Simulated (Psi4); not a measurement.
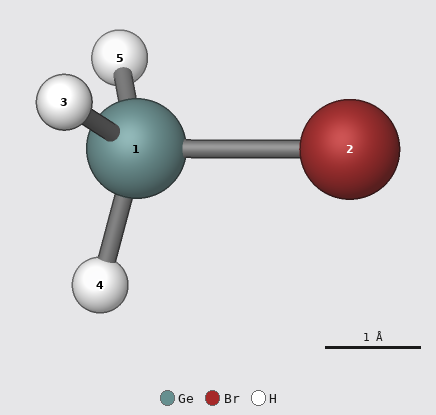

The input geometry (ball-and-stick view, seen at a tilt; atoms are numbered from 1 in the order of the input). Sticks mark near contacts. Bond lengths as drawn: Br–Ge 2.31 Å and Ge–H 1.53 Å.

GeH$_{3}$Br (charge −1): single-point calculation

GeH$_{3}$Br, charge −1, multiplicity 2, computed with DSD-PBEP86/aug-cc-pVDZ, UKS (Psi4 1.11).

The geometry is that of the parent species in another charge or spin state. The geometry comes from this level: PBE0-D4/def2-TZVP.

Input (input.dat)
```
memory 1600 MB

molecule {
  -1 2
  Ge     0.139040     0.013690    -0.129150
  Br    -1.548450    -0.152490     1.438270
  H      0.128210     1.452190    -0.655100
  H     -0.172230    -0.995930    -1.238090
  H      1.453450    -0.317450     0.584070
  units angstrom
  symmetry c1
}

set basis aug-cc-pVDZ
set reference uks
set puream true
set e_convergence 1e-09
set d_convergence 1e-08
set scf_type pk
set dft_radial_points 99
set dft_spherical_points 590
set num_frozen_docc 18
set maxiter 100

energy('dsd-pbep86')
```

Run as:
```bash
psi4 -n 1 input.dat output.dat
```

The program's output
```
Psi4 1.11 release

   => Loading Basis Set <=

    Name: AUG-CC-PVDZ
    Role: ORBITAL
    Keyword: BASIS

         ---------------------------------------------------------
                                   SCF
                              UKS Reference
                        1 Threads,   1525 MiB Core
         ---------------------------------------------------------

  ==> Geometry <==

    Molecular point group: c1
    Full point group: C1

    Geometry (in Angstrom), charge = -1, multiplicity = 2:

       Center              X                  Y                   Z               Mass
    ------------   -----------------  -----------------  -----------------  -----------------
         GE           0.848012926422     0.083510168036    -0.787674471425    73.921177761000
         BR          -0.839477073578    -0.082669831964     0.779745528575    78.918337600000
         H            0.837182926422     1.522010168036    -1.313624471425     1.007825032230
         H            0.536742926422    -0.926109831964    -1.896614471425     1.007825032230
         H            2.162422926422    -0.247629831964    -0.074454471425     1.007825032230

  Running in c1 symmetry.

  Rotational constants: A =      2.60402  B =      0.07849  C =      0.07849 [cm^-1]
  Rotational constants: A =  78066.52395  B =   2353.03063  C =   2353.03058 [MHz]
  Nuclear repulsion =  308.239791612824945

  Charge       = -1
  Multiplicity = 2
  Electrons    = 71
  Nalpha       = 36
  Nbeta        = 35

  ==> Algorithm <==

  SCF Algorithm Type is PK.
  DIIS enabled.
  MOM disabled.
  Fractional occupation disabled.
  Guess Type is SAD.
  Energy threshold   = 1.00e-09
  Density threshold  = 1.00e-08
  Integral threshold = 1.00e-12

  ==> Primary Basis <==

  Basis Set: AUG-CC-PVDZ
    Blend: AUG-CC-PVDZ
    Number of shells: 43
    Number of basis functions: 99
    Number of Cartesian functions: 105
    Spherical Harmonics?: true
    Max angular momentum: 2

  ==> DFT Potential <==

   => LibXC <=

    Version 7.1.2

   => Composite Functional: DSD-PBEP86 <=

    DSD-PBEP86 SCS Double Hybrid XC Functional (not dispersion corrected)

    Deriv               =              1
    GGA                 =           TRUE
    Meta                =          FALSE

    Exchange Hybrid     =           TRUE
    MP2 Hybrid          =           TRUE

   => Exchange Functionals <=

    0.2800     XC_GGA_X_PBE

   => Exact (HF) Exchange <=

    0.7200               HF

   => Correlation Functionals <=

    0.4400     XC_GGA_C_P86

   => MP2 Correlation <=

    MP2 SCS Hybrid      =           TRUE
    MP2 OS Alpha        =       0.510000
    MP2 SS Alpha        =       0.360000

   => LibXC Density Thresholds  <==

    XC_GGA_C_P86:  1.00E-15
    XC_GGA_X_PBE:  1.00E-15

   => Molecular Quadrature <=

    Radial Scheme          =       TREUTLER
    Pruning Scheme         =           NONE
    Nuclear Scheme         =       TREUTLER

    Blocking Scheme        =         OCTREE
    BS radius alpha        =              1
    Pruning alpha          =              1
    Radial Points          =             99
    Spherical Points       =            590
    Total Points           =         282175
    Total Blocks           =           2107
    Max Points             =            256
    Max Functions          =             99
    Weights Tolerance      =       1.00E-15

  ==> Integral Setup <==

  Using in-core PK algorithm.
   Calculation information:
      Number of atoms:                   5
      Number of AO shells:              43
      Number of primitives:            207
      Number of atomic orbitals:       105
      Number of basis functions:        99

      Integral cutoff                 1.00e-12
      Number of threads:                 1

  Performing in-core PK
  Using 24507450 doubles for integral storage.
  We computed 447200 shell quartets total.
  Whereas there are 447931 unique shell quartets.

  ==> DiskJK: Disk-Based J/K Matrices <==

    J tasked:                  Yes
    K tasked:                  Yes
    wK tasked:                  No
    Memory [MiB]:              732
    Schwarz Cutoff:          1E-12

  Cached 50.0% of DFT collocation blocks in 0.373 [GiB].

  Minimum eigenvalue in the overlap matrix is 5.3298092517E-04.
  Reciprocal condition number of the overlap matrix is 7.2212914686E-05.
    Using symmetric orthogonalization.

  ==> Pre-Iterations <==

  SCF Guess: Superposition of Atomic Densities via on-the-fly atomic UHF (no occupation information).

   -------------------------
    Irrep   Nso     Nmo
   -------------------------
     A         99      99
   -------------------------
    Total      99      99
   -------------------------

  ==> Iterations <==

                        Total Energy        Delta E     RMS |[F,P]|

   @UKS iter SAD: -4645.46317398208066   -4.64546e+03   0.00000e+00
   @UKS iter   1: -4649.97121077357860   -4.50804e+00   1.39326e-02 DIIS/ADIIS
   @UKS iter   2: -4650.53275024862523   -5.61539e-01   9.88760e-03 DIIS/ADIIS
   @UKS iter   3: -4650.96375915501267   -4.31009e-01   7.03166e-04 DIIS/ADIIS
   @UKS iter   4: -4650.96901756969692   -5.25841e-03   2.85823e-04 DIIS/ADIIS
   @UKS iter   5: -4650.97003470598247   -1.01714e-03   8.26908e-05 DIIS
   @UKS iter   6: -4650.97035276451243   -3.18059e-04   4.20524e-05 DIIS
   @UKS iter   7: -4650.97043344372742   -8.06792e-05   2.26078e-05 DIIS
   @UKS iter   8: -4650.97047193361868   -3.84899e-05   1.13598e-05 DIIS
   @UKS iter   9: -4650.97049795076146   -2.60171e-05   7.10657e-06 DIIS
   @UKS iter  10: -4650.97051602853389   -1.80778e-05   4.20679e-06 DIIS
   @UKS iter  11: -4650.97052577603972   -9.74751e-06   1.40998e-06 DIIS
   @UKS iter  12: -4650.97052640132097   -6.25281e-07   4.59908e-07 DIIS
   @UKS iter  13: -4650.97052643819825   -3.68773e-08   1.72392e-07 DIIS
   @UKS iter  14: -4650.97052643947518   -1.27693e-09   5.71198e-08 DIIS
   @UKS iter  15: -4650.97052643977713   -3.01952e-10   2.06660e-08 DIIS
   @UKS iter  16: -4650.97052643980714   -3.00133e-11   6.21046e-09 DIIS
  Energy and wave function converged.

  ==> Post-Iterations <==

   Electrons on quadrature grid:
      Nalpha   =   36.0001637102 ; deviation = 1.637e-04
      Nbeta    =   35.0000001331 ; deviation = 1.331e-07
      Ntotal   =   71.0001638433 ; deviation = 1.638e-04

   @Spin Contamination Metric:   8.452543087E-04
   @S^2 Expected:                7.500000000E-01
   @S^2 Observed:                7.508452543E-01
   @S   Expected:                5.000000000E-01
   @S   Observed:                5.000000000E-01

    Orbital Energies [Eh]
    ---------------------

    Alpha Occupied:

       1A   -487.417968     2A   -402.901454     3A    -64.130544
       4A    -57.639620     5A    -57.638312     6A    -57.638312
       7A    -51.249871     8A    -45.482866     9A    -45.481344
      10A    -45.481344    11A     -9.323033    12A     -7.007143
      13A     -7.000731    14A     -7.000731    15A     -6.762863
      16A     -4.805822    17A     -4.801140    18A     -4.801140
      19A     -2.871953    20A     -2.869615    21A     -2.869615
      22A     -2.863663    23A     -2.863663    24A     -1.394436
      25A     -1.391081    26A     -1.391081    27A     -1.386223
      28A     -1.386223    29A     -0.801743    30A     -0.543718
      31A     -0.322820    32A     -0.322817    33A     -0.309743
      34A     -0.244403    35A     -0.244402    36A      0.033886

    Alpha Virtual:

      37A      0.126454    38A      0.135325    39A      0.135325
      40A      0.168087    41A      0.168087    42A      0.178503
      43A      0.195687    44A      0.224545    45A      0.224545
      46A      0.246633    47A      0.270251    48A      0.270253
      49A      0.302735    50A      0.312759    51A      0.312760
      52A      0.349882    53A      0.414054    54A      0.414055
      55A      0.433243    56A      0.440724    57A      0.440725
      58A      0.499373    59A      0.510131    60A      0.524215
      61A      0.524216    62A      0.589199    63A      0.589201
      64A      0.612502    65A      0.612503    66A      0.638142
      67A      0.655980    68A      0.655980    69A      0.671264
      70A      0.749700    71A      0.754049    72A      0.754050
      73A      0.798971    74A      0.896852    75A      0.896853
      76A      0.991339    77A      1.035823    78A      1.035825
      79A      1.065152    80A      1.065154    81A      1.078876
      82A      1.247920    83A      1.297649    84A      1.297649
      85A      1.375954    86A      1.375956    87A      1.382286
      88A      1.382286    89A      1.402562    90A      1.497991
      91A      1.828620    92A      1.932235    93A      1.932237
      94A      1.998164    95A      2.099316    96A      2.099318
      97A      2.114790    98A      2.291701    99A      2.291711

    Beta Occupied:

       1A   -487.417752     2A   -402.900936     3A    -64.130356
       4A    -57.639158     5A    -57.638213     6A    -57.638213
       7A    -51.249210     8A    -45.482482     9A    -45.481101
      10A    -45.481101    11A     -9.322533    12A     -7.006230
      13A     -7.000469    14A     -7.000469    15A     -6.761165
      16A     -4.805169    17A     -4.800276    18A     -4.800276
      19A     -2.871449    20A     -2.869236    21A     -2.869236
      22A     -2.863484    23A     -2.863483    24A     -1.393666
      25A     -1.390415    26A     -1.390415    27A     -1.385406
      28A     -1.385406    29A     -0.797714    30A     -0.537008
      31A     -0.321218    32A     -0.321215    33A     -0.303848
      34A     -0.243067    35A     -0.243067

    Beta Virtual:

      36A      0.128362    37A      0.134276    38A      0.145010
      39A      0.145010    40A      0.180962    41A      0.180962
      42A      0.192385    43A      0.215173    44A      0.226468
      45A      0.226468    46A      0.249923    47A      0.272236
      48A      0.272238    49A      0.307269    50A      0.318587
      51A      0.318587    52A      0.354703    53A      0.416102
      54A      0.416103    55A      0.437940    56A      0.445358
      57A      0.445359    58A      0.504895    59A      0.512683
      60A      0.526997    61A      0.526997    62A      0.591308
      63A      0.591310    64A      0.614346    65A      0.614347
      66A      0.643000    67A      0.658428    68A      0.658428
      69A      0.673111    70A      0.752854    71A      0.759339
      72A      0.759340    73A      0.803604    74A      0.899249
      75A      0.899250    76A      0.995573    77A      1.037321
      78A      1.037322    79A      1.067140    80A      1.067141
      81A      1.079777    82A      1.248384    83A      1.298361
      84A      1.298361    85A      1.376391    86A      1.376392
      87A      1.384228    88A      1.384228    89A      1.405508
      90A      1.500432    91A      1.828287    92A      1.932598
      93A      1.932600    94A      1.998551    95A      2.099309
      96A      2.099311    97A      2.115865    98A      2.292819
      99A      2.292828

    Final Occupation by Irrep:
              A
    DOCC [    35 ]
    SOCC [     1 ]
    NA   [    36 ]
    NB   [    35 ]

  @UKS Final Energy: -4650.97052643980714

   => Energetics <=

    Nuclear Repulsion Energy =            308.2397916128249449
    One-Electron Energy =               -7103.1694515283415967
    Two-Electron Energy =                2192.5520421043593160
    DFT Exchange-Correlation Energy =     -48.5929086286492833
    Empirical Dispersion Energy =           0.0000000000000000
    VV10 Nonlocal Energy =                  0.0000000000000000
    Total Energy =                      -4650.9705264398071449

  UHF NO Occupations:
  HONO-2 :   34  A 1.9999253
  HONO-1 :   35  A 1.9997963
  HONO-0 :   36  A 1.0000000
  LUNO+0 :   37  A 0.0002037
  LUNO+1 :   38  A 0.0000747
  LUNO+2 :   39  A 0.0000747
  LUNO+3 :   40  A 0.0000614

Computation Completed

Properties will be evaluated at   0.000000,   0.000000,   0.000000 [a0]

Properties computed using the SCF density matrix

 Multipole Moments:

 ------------------------------------------------------------------------------------
     Multipole            Electronic (a.u.)      Nuclear  (a.u.)        Total (a.u.)
 ------------------------------------------------------------------------------------

 L = 1.  Multiply by 2.5417464519 to convert [e a0] to [Debye]
 Dipole X            :         -5.1514193            2.4397590           -2.7116604
 Dipole Y            :         -0.5073061            0.2402820           -0.2670241
 Dipole Z            :          4.7848533           -2.2661274            2.5187258
 Magnitude           :                                                    3.7105772

 ------------------------------------------------------------------------------------

	total time  =         28 seconds =       0.47 minutes

   => Loading Basis Set <=

    Name: (AUG-CC-PVDZ AUX)
    Role: RIFIT
    Keyword: DF_BASIS_MP2

	 --------------------------------------------------------
	                          DF-MP2
	      2nd-Order Density-Fitted Moller-Plesset Theory
	              UMP2 Wavefunction,   1 Threads

	 --------------------------------------------------------

	 --------------------------------------------------------
	                 NBF =    99, NAUX =   329
	 --------------------------------------------------------
	   CLASS    FOCC     OCC    AOCC    AVIR     VIR    FVIR
	   ALPHA      18      36      18      63      63       0
	    BETA      18      35      17      64      64       0
	 --------------------------------------------------------

	-----------------------------------------------------------
	 ==================> DF-MP2 Energies <====================
	-----------------------------------------------------------
	 Reference Energy          =   -4650.9705264398071449 [Eh]
	 Singles Energy            =      -0.0000000000000000 [Eh]
	 Same-Spin Energy          =      -0.0822155081092526 [Eh]
	 Opposite-Spin Energy      =      -0.2349805482700878 [Eh]
	 Correlation Energy        =      -0.3171960563793403 [Eh]
	 Total Energy              =   -4651.2877224961866887 [Eh]
	-----------------------------------------------------------
	 ================> DF-SCS-MP2 Energies <==================
	-----------------------------------------------------------
	 SCS Same-Spin Scale       =       0.3600000000000000 [-]
	 SCS Opposite-Spin Scale   =       0.5100000000000000 [-]
	 SCS Same-Spin Energy      =      -0.0295975829193309 [Eh]
	 SCS Opposite-Spin Energy  =      -0.1198400796177448 [Eh]
	 SCS Correlation Energy    =      -0.3093818272938562 [Eh]
	 SCS Total Energy          =   -4651.2799082671008364 [Eh]
	-----------------------------------------------------------

    DSD-PBEP86 Energy Summary
    -------------------------
    DFT Reference Energy                  = -4650.9705264398071449
    Scaled MP2 Correlation                =    -0.1494376625370757
    @Final double-hybrid DFT total energy = -4651.1199641023440563

	total time  =          0 seconds =       0.00 minutes

    Psi4 run time: 0:00:28.13
```

Key numbers

| quantity | value |
| --- | --- |
| outcome | converged |
| total energy | −4651.119964 hartree |
| SCF energy | −4650.970526 hartree |
| basis functions | 99 |
| ⟨S²⟩ | 0.751 |
| hardware | 1 thread of AMD EPYC (Zen 5), 32 GiB of memory available, shared host |
| wall time | 29 s |
| peak memory | 0.98 GiB |

Further notes kept with the run: unbound anion.
